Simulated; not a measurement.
# Nudged elastic band of CH$_{4}$GeO$_{4}$ (part 1 of 2)

- system: CH$_{4}$GeO$_{4}$, SMILES O=C[O][GeH]([OH])[OH]
- method: RKS PBE0/def2-SVP

The run did not end well. One setting was made poor on purpose. It belongs to a series of runs on one base structure; here: band between the two ends.

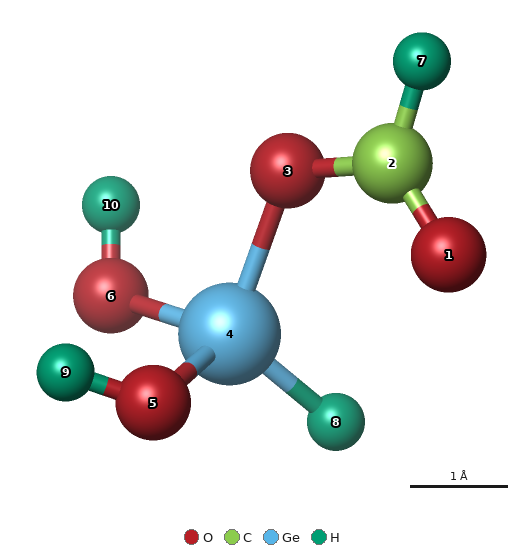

Figure 1. The starting structure (ball-and-stick view, seen at a tilt; atoms are numbered from 1 in the order of the input). Sticks mark near contacts. Bond lengths as drawn: C–H 1.11 Å, C–O 1.20 to 1.32 Å, Ge–H 1.52 Å, Ge–O 1.75 to 1.84 Å and H–O 0.96 Å.

### Outcome

| quantity | value |
| --- | --- |
| outcome | not converged |
| highest image above the start (band not converged) | 8.574 eV |
| highest image above the end | 8.763 eV |
| hardware | 2 threads of Arm Neoverse V1, 24 GiB of memory available, shared host |
| wall time | 19 min (CPU time 36 min) |
| peak memory | 0.33 GiB |

### Diagnosis

The run did not converge: “NEB band did not converge after 41 iterations: max|band force component| = 3.43e0 eV/Å (threshold 5.0e-2); raise `neb.max_iterations` in a new run, which can start from the last band evaluated (`neb.initial_path`, with `crystal.atoms` and `neb.final_atoms` set to its first and last images), add images, or start from endpoints closer to local minima …” Its last values aren't those of a finished run. A deliberately poor setting: step length.

### Input file
```yaml
crystal:
  periodic: [false, false, false]
  atoms:
    - { symbol: O, position_ang: [0.247276, -2.271909, -0.44982] }
    - { symbol: C, position_ang: [1.094477, -1.594598, 0.064983] }
    - { symbol: O, position_ang: [1.009041, -0.283023, 0.232501] }
    - { symbol: Ge, position_ang: [-0.515714, 0.518349, -0.405913] }
    - { symbol: O, position_ang: [-1.880469, 0.183308, 0.639467] }
    - { symbol: O, position_ang: [-0.060098, 2.207614, -0.203953] }
    - { symbol: H, position_ang: [2.054419, -1.991683, 0.460255] }
    - { symbol: H, position_ang: [-0.829161, 0.12007, -1.836096] }
    - { symbol: H, position_ang: [-1.891063, 0.75683, 1.414949] }
    - { symbol: H, position_ang: [0.854292, 2.303942, 0.086527] }
basis:
  gaussian: { orbitals: def2-SVP }
hamiltonian:
  xc: pbe0
neb:
  order_check: false
  images: 7
  f_tol: 0.05
  max_iterations: 41
  max_displacement: 0.02
  optimiser: fire
  final_atoms:
    - { symbol: O, position_ang: [0.89225707, -0.60015884, 1.30911157] }
    - { symbol: C, position_ang: [1.05417368, -1.24083772, 0.29300808] }
    - { symbol: O, position_ang: [0.47332483, -0.96884727, -0.84859807] }
    - { symbol: Ge, position_ang: [-0.63435352, 0.51718611, -0.74819831] }
    - { symbol: O, position_ang: [-1.8941446, 0.13546145, 0.41001499] }
    - { symbol: O, position_ang: [0.3817083, 1.87925185, -0.31634612] }
    - { symbol: H, position_ang: [1.7177997, -2.12850685, 0.23420879] }
    - { symbol: H, position_ang: [-1.22042432, 0.70311874, -2.13342661] }
    - { symbol: H, position_ang: [-1.50690613, -0.06093884, 1.27369172] }
    - { symbol: H, position_ang: [0.81956499, 1.71317136, 0.52943397] }
  initial_path:
    images:
      - { positions_ang: [[0.247276, -2.271909, -0.44982], [1.094477, -1.594598, 0.064983], [1.009041, -0.283023, 0.232501], [-0.515714, 0.518349, -0.405913], [-1.880469, 0.183308, 0.639467], [-0.060098, 2.207614, -0.203953], [2.054419, -1.991683, 0.460255], [-0.829161, 0.12007, -1.836096], [-1.891063, 0.75683, 1.414949], [0.854292, 2.303942, 0.086527]] }
      - { positions_ang: [[0.52545518, -2.15290164, -0.6461498], [1.13396185, -1.60861971, 0.04632582], [0.85912266, -0.38594922, 0.31704377], [-0.53586784, 0.49531034, -0.37693321], [-1.9347894, 0.33146364, 0.65832655], [0.00545114, 2.14950145, -0.31564798], [2.00745015, -2.06962926, 0.50463325], [-0.89471276, 0.03746518, -1.78337241], [-1.84590985, 0.84883681, 1.46804236], [0.76283887, 2.30342241, 0.13063164]] }
      - { positions_ang: [[0.80363436, -2.03389428, -0.8424796], [1.1734467, -1.62264142, 0.02766864], [0.70920431, -0.48887545, 0.40158653], [-0.55602168, 0.47227167, -0.34795341], [-1.98910981, 0.47961929, 0.67718611], [0.07100028, 2.0913889, -0.42734296], [1.9604813, -2.14757551, 0.54901149], [-0.96026451, -0.04513964, -1.73064881], [-1.80075669, 0.94084361, 1.52113572], [0.67138575, 2.30290282, 0.17473629]] }
      - { positions_ang: [[1.08181353, -1.91488692, -1.0388094], [1.21293155, -1.63666313, 0.00901146], [0.55928597, -0.59180167, 0.4861293], [-0.57617551, 0.44923301, -0.31897362], [-2.04343021, 0.62777493, 0.69604566], [0.13654942, 2.03327636, -0.53903794], [1.91351245, -2.22552177, 0.59338974], [-1.02581627, -0.12774446, -1.67792522], [-1.75560354, 1.03285042, 1.57422908], [0.57993262, 2.30238323, 0.21884093]] }
      - { positions_ang: [[1.35999271, -1.79587957, -1.2351392], [1.2524164, -1.65068484, -0.00964571], [0.40936762, -0.69472789, 0.57067207], [-0.59632935, 0.42619434, -0.28999382], [-2.09775061, 0.77593058, 0.71490521], [0.20209856, 1.97516381, -0.65073292], [1.8665436, -2.30346802, 0.63776798], [-1.09136803, -0.21034928, -1.62520163], [-1.71045039, 1.12485723, 1.62732244], [0.48847949, 2.30186364, 0.26294557]] }
      - { positions_ang: [[1.2430588, -1.49694939, -0.59907651], [1.20285572, -1.54822306, 0.06601773], [0.42535692, -0.76325774, 0.21585453], [-0.60583539, 0.44894228, -0.40454494], [-2.04684911, 0.6158133, 0.63868266], [0.247001, 1.95118582, -0.56713622], [1.82935762, -2.25972773, 0.53687818], [-1.1236321, 0.01801773, -1.75225787], [-1.65956432, 0.82840821, 1.53891476], [0.57125087, 2.15469057, 0.32956767]] }
      - { positions_ang: [[1.12612489, -1.1980192, 0.03698618], [1.15329504, -1.44576128, 0.14168118], [0.44134622, -0.83178758, -0.138963], [-0.61534143, 0.47169023, -0.51909607], [-1.99594761, 0.45569602, 0.5624601], [0.29190343, 1.92720783, -0.48353952], [1.79217165, -2.21598743, 0.43598839], [-1.15589618, 0.24638473, -1.87931412], [-1.60867826, 0.53195919, 1.45050708], [0.65402224, 2.0075175, 0.39618977]] }
      - { positions_ang: [[1.00919098, -0.89908902, 0.67304887], [1.10373436, -1.3432995, 0.21734463], [0.45733553, -0.90031742, -0.49378054], [-0.62484748, 0.49443817, -0.63364719], [-1.94504611, 0.29557874, 0.48623755], [0.33680587, 1.90322984, -0.39994282], [1.75498567, -2.17224714, 0.33509859], [-1.18816025, 0.47475173, -2.00637037], [-1.5577922, 0.23551018, 1.3620994], [0.73679362, 1.86034443, 0.46281187]] }
      - { positions_ang: [[0.89225707, -0.60015884, 1.30911157], [1.05417368, -1.24083772, 0.29300808], [0.47332483, -0.96884727, -0.84859807], [-0.63435352, 0.51718611, -0.74819831], [-1.8941446, 0.13546145, 0.41001499], [0.3817083, 1.87925185, -0.31634612], [1.7177997, -2.12850685, 0.23420879], [-1.22042432, 0.70311874, -2.13342661], [-1.50690613, -0.06093884, 1.27369172], [0.81956499, 1.71317136, 0.52943397]] }
```

Command:
```bash
dft run input.yaml --threads 2 --pin off --max-ram 3072MiB --backend cpu --events-out ev --progress --plain --runs-dir out
```

### Log
```
Engine: dft, aarch64-unknown-linux-gnu
Functional definition: PBE0
  parameter a = 0.25
  parameter kappa = 0.804
  parameter beta = 0.06672455060314922
  exchange = (1 - a)*pbe_x(kappa = kappa, mu = beta*pi^2/3) + a*exact_x
  correlation = pbe_c(beta = beta)
1278 factors; integrals over basis functions are off by at most 2.8e-4 eV
mean field evaluation 1: about -65768.7533 eV, gradient 7.9e1 eV
mean field evaluation 2: about -65752.2626 eV, gradient 1.2e2 eV
mean field evaluation 4: about -65779.1603 eV, gradient 7.7e0 eV
mean field evaluation 8: about -65779.2997 eV, gradient 4.4e-1 eV
mean field evaluation 16: about -65779.3000 eV, gradient 8.1e-5 eV
mean field -65779.30004436 eV, -2417.3446898193 hartree, gradient 3.5e-5 eV, S^2 0.000000; 0 other end points of the search recorded, 0 dependent functions left out
the calculation of the forces begins
reference -65779.30006847 eV, -2417.3446907054 hartree; 37, 37 occupied and 85, 85 virtual orbitals, 1278 factors
1278 factors; integrals over basis functions are off by at most 5.1e-4 eV
mean field evaluation 32: about -65779.4892 eV, gradient 7.3e-4 eV
mean field -65779.48918388 eV, -2417.3516405685 hartree, gradient 5.6e-5 eV, S^2 0.000000; 0 other end points of the search recorded, 0 dependent functions left out
[... from here on the field's lines of each further geometry are left out, up to the last ...]
NEB iter   1: max|band force component| = 4.946e3 eV/Å  barrier→ = 772.4595 eV  barrier← = 772.6486 eV  Δτ_max = 0.0200 Å  (289 SCF iters)
NEB iter   2: max|band force component| = 3.341e3 eV/Å  barrier→ = 599.3425 eV  barrier← = 599.5316 eV  Δτ_max = 0.0200 Å  (197 SCF iters)
NEB iter   3: max|band force component| = 2.413e3 eV/Å  barrier→ = 480.4574 eV  barrier← = 480.6465 eV  Δτ_max = 0.0200 Å  (198 SCF iters)
NEB iter   4: max|band force component| = 1.880e3 eV/Å  barrier→ = 392.6173 eV  barrier← = 392.8065 eV  Δτ_max = 0.0200 Å  (198 SCF iters)
NEB iter   5: max|band force component| = 1.515e3 eV/Å  barrier→ = 323.3919 eV  barrier← = 323.5810 eV  Δτ_max = 0.0200 Å  (199 SCF iters)
NEB iter   6: max|band force component| = 1.218e3 eV/Å  barrier→ = 268.0900 eV  barrier← = 268.2792 eV  Δτ_max = 0.0200 Å  (194 SCF iters)
NEB iter   7: max|band force component| = 9.759e2 eV/Å  barrier→ = 223.9461 eV  barrier← = 224.1352 eV  Δτ_max = 0.0200 Å  (193 SCF iters)
NEB iter   8: max|band force component| = 7.830e2 eV/Å  barrier→ = 188.5006 eV  barrier← = 188.6898 eV  Δτ_max = 0.0200 Å  (193 SCF iters)
NEB iter   9: max|band force component| = 6.297e2 eV/Å  barrier→ = 159.6856 eV  barrier← = 159.8748 eV  Δτ_max = 0.0200 Å  (190 SCF iters)
NEB iter  10: max|band force component| = 5.073e2 eV/Å  barrier→ = 135.8918 eV  barrier← = 136.0809 eV  Δτ_max = 0.0200 Å  (195 SCF iters)
NEB iter  11: max|band force component| = 4.090e2 eV/Å  barrier→ = 115.9340 eV  barrier← = 116.1231 eV  Δτ_max = 0.0200 Å  (195 SCF iters)
NEB iter  12: max|band force component| = 3.294e2 eV/Å  barrier→ = 98.9751 eV  barrier← = 99.1642 eV  Δτ_max = 0.0200 Å  (199 SCF iters)
NEB iter  13: max|band force component| = 2.647e2 eV/Å  barrier→ = 84.4426 eV  barrier← = 84.6318 eV  Δτ_max = 0.0200 Å  (201 SCF iters)
NEB iter  14: max|band force component| = 2.119e2 eV/Å  barrier→ = 71.9521 eV  barrier← = 72.1412 eV  Δτ_max = 0.0200 Å  (201 SCF iters)
NEB iter  15: max|band force component| = 1.687e2 eV/Å  barrier→ = 61.2401 eV  barrier← = 61.4293 eV  Δτ_max = 0.0200 Å  (199 SCF iters)
NEB iter  16: max|band force component| = 1.340e2 eV/Å  barrier→ = 52.2706 eV  barrier← = 52.4597 eV  Δτ_max = 0.0200 Å  (210 SCF iters)
NEB iter  17: max|band force component| = 1.065e2 eV/Å  barrier→ = 44.9205 eV  barrier← = 45.1097 eV  Δτ_max = 0.0200 Å  (210 SCF iters)
NEB iter  18: max|band force component| = 8.588e1 eV/Å  barrier→ = 38.8939 eV  barrier← = 39.0830 eV  Δτ_max = 0.0200 Å  (211 SCF iters)
NEB iter  19: max|band force component| = 7.092e1 eV/Å  barrier→ = 33.9436 eV  barrier← = 34.1328 eV  Δτ_max = 0.0200 Å  (221 SCF iters)
NEB iter  20: max|band force component| = 5.798e1 eV/Å  barrier→ = 29.8620 eV  barrier← = 30.0511 eV  Δτ_max = 0.0200 Å  (219 SCF iters)
NEB iter  21: max|band force component| = 4.688e1 eV/Å  barrier→ = 26.4740 eV  barrier← = 26.6632 eV  Δτ_max = 0.0200 Å  (229 SCF iters)
NEB iter  22: max|band force component| = 3.742e1 eV/Å  barrier→ = 23.6338 eV  barrier← = 23.8229 eV  Δτ_max = 0.0200 Å  (227 SCF iters)
NEB iter  23: max|band force component| = 2.941e1 eV/Å  barrier→ = 21.2212 eV  barrier← = 21.4104 eV  Δτ_max = 0.0200 Å  (226 SCF iters)
NEB iter  24: max|band force component| = 2.279e1 eV/Å  barrier→ = 19.1718 eV  barrier← = 19.3609 eV  Δτ_max = 0.0200 Å  (224 SCF iters)
NEB iter  25: max|band force component| = 2.050e1 eV/Å  barrier→ = 17.5612 eV  barrier← = 17.7503 eV  Δτ_max = 0.0200 Å  (225 SCF iters)
NEB iter  26: max|band force component| = 1.877e1 eV/Å  barrier→ = 16.2611 eV  barrier← = 16.4503 eV  Δτ_max = 0.0200 Å  (227 SCF iters)
NEB iter  27: max|band force component| = 1.710e1 eV/Å  barrier→ = 15.1879 eV  barrier← = 15.3770 eV  Δτ_max = 0.0200 Å  (232 SCF iters)
NEB iter  28: max|band force component| = 1.552e1 eV/Å  barrier→ = 14.2849 eV  barrier← = 14.4740 eV  Δτ_max = 0.0200 Å  (233 SCF iters)
NEB iter  29: max|band force component| = 1.403e1 eV/Å  barrier→ = 13.5125 eV  barrier← = 13.7016 eV  Δτ_max = 0.0200 Å  (232 SCF iters)
NEB iter  30: max|band force component| = 1.265e1 eV/Å  barrier→ = 12.8424 eV  barrier← = 13.0315 eV  Δτ_max = 0.0200 Å  (234 SCF iters)
NEB iter  31: max|band force component| = 1.136e1 eV/Å  barrier→ = 12.2537 eV  barrier← = 12.4428 eV  Δτ_max = 0.0200 Å  (234 SCF iters)
NEB iter  32: max|band force component| = 1.018e1 eV/Å  barrier→ = 11.7305 eV  barrier← = 11.9196 eV  Δτ_max = 0.0200 Å  (233 SCF iters)
NEB iter  33: max|band force component| = 9.097e0 eV/Å  barrier→ = 11.2605 eV  barrier← = 11.4496 eV  Δτ_max = 0.0200 Å  (233 SCF iters)
NEB iter  34: max|band force component| = 8.102e0 eV/Å  barrier→ = 10.8337 eV  barrier← = 11.0228 eV  Δτ_max = 0.0200 Å  (232 SCF iters)
NEB iter  35: max|band force component| = 7.194e0 eV/Å  barrier→ = 10.4420 eV  barrier← = 10.6311 eV  Δτ_max = 0.0200 Å  (233 SCF iters)
NEB iter  36: max|band force component| = 6.368e0 eV/Å  barrier→ = 10.0787 eV  barrier← = 10.2678 eV  Δτ_max = 0.0200 Å  (231 SCF iters)
NEB iter  37: max|band force component| = 5.620e0 eV/Å  barrier→ = 9.7388 eV  barrier← = 9.9280 eV  Δτ_max = 0.0200 Å  (224 SCF iters)
NEB iter  38: max|band force component| = 4.946e0 eV/Å  barrier→ = 9.4185 eV  barrier← = 9.6077 eV  Δτ_max = 0.0200 Å  (226 SCF iters)
NEB iter  39: max|band force component| = 4.341e0 eV/Å  barrier→ = 9.1155 eV  barrier← = 9.3046 eV  Δτ_max = 0.0200 Å  (226 SCF iters)
NEB iter  40: max|band force component| = 3.813e0 eV/Å  barrier→ = 8.8341 eV  barrier← = 9.0232 eV  Δτ_max = 0.0200 Å  (226 SCF iters)
the calculation of the forces begins
reference -65770.72609461 eV, -2417.0296029776 hartree; 37, 37 occupied and 85, 85 virtual orbitals, 1281 factors
these checks for a lower state are left out or cut short: starts, cluster_reference, orbital_swaps, neighbouring_geometries, increment
1278 factors; integrals over basis functions are off by at most 3.7e-4 eV
mean field -65776.97311105 eV, -2417.2591765972 hartree, gradient 1.8e-5 eV, S^2 0.000000; 0 other end points of the search recorded, 0 dependent functions left out
the calculation of the forces begins
reference -65776.97313590 eV, -2417.2591775107 hartree; 37, 37 occupied and 85, 85 virtual orbitals, 1278 factors
NEB iter  41: max|band force component| = 3.434e0 eV/Å  barrier→ = 8.5740 eV  barrier← = 8.7631 eV  Δτ_max = 0.0200 Å  (219 SCF iters)
```

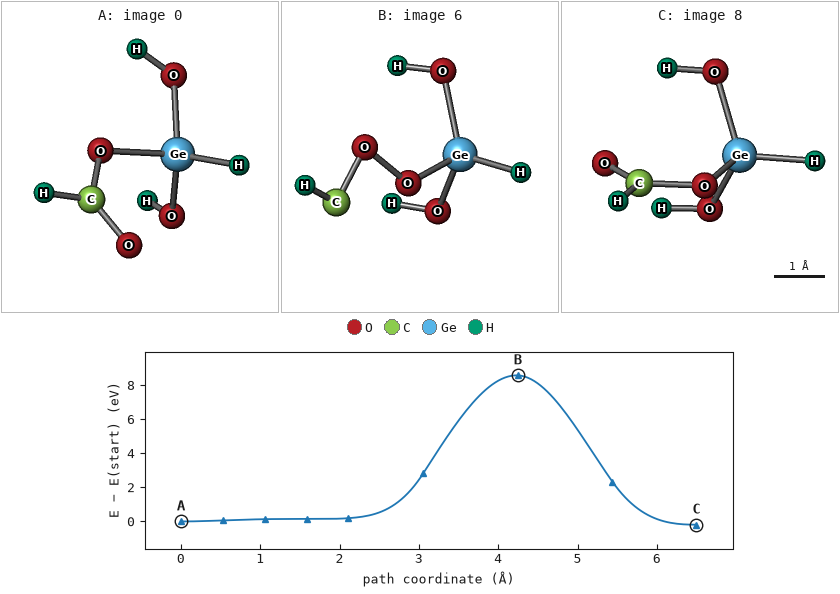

Figure 2. Images of the last band (counted from 0; ball-and-stick, seen at an oblique angle) above the energy along the path; the line is a cubic interpolation that uses the forces. The highest image is number 6, 8.574 eV above the start and 8.763 eV above the end; the end lies 0.189 eV below the start. The path is 6.50 Å long. The band had not converged after 41 iterations.
